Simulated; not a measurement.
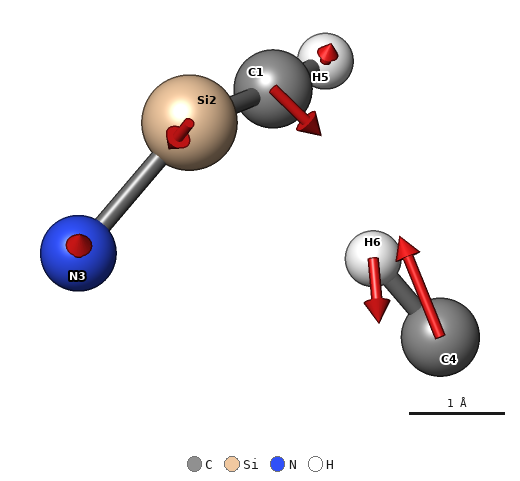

A relaxation of C₂H₂NSi (charge −1). The starting structure is drawn; red arrows show the displacements, at their true length. The two geometries are superimposed by the best rigid fit.

Style: ball-and-stick. Shown at a tilt.



Computed with RKS PBE-D4/def2-SVPD. Settings: force threshold 0.03 eV/Å; at most 250 steps.

What happened in the run?

After 14 accepted moves (17 points after the start) the energy has fallen by 792.9 kJ/mol. The largest force component goes from 3.5 to 0.012 eV/Å. The line search rejected the trial steps at points 8, 10, 16 of the run, counted from 0. The largest move after the best rigid fit is that of C4, 1.16 Å. By element the largest moves are C 1.16 Å, H 0.72 Å, Si 0.53 Å, N 0.40 Å. Near-neighbour distances that change, for instance: C1–C4 3.161 → 1.329 Å, Si2–C4 3.818 → 2.895 Å, C1–Si2 1.639 → 1.998 Å, Si2–N3 1.820 → 1.609 Å. New bonds form: C1–C4 (3.16 → 1.33 Å). Among the angles between lasting bonds that change: Si2–C1–H5 176.5° → 113.1°, C1–Si2–N3 127.8° → 149.0°. The run took 34 s on 2 threads of AMD EPYC 7R43 64-Core, on a shared host.
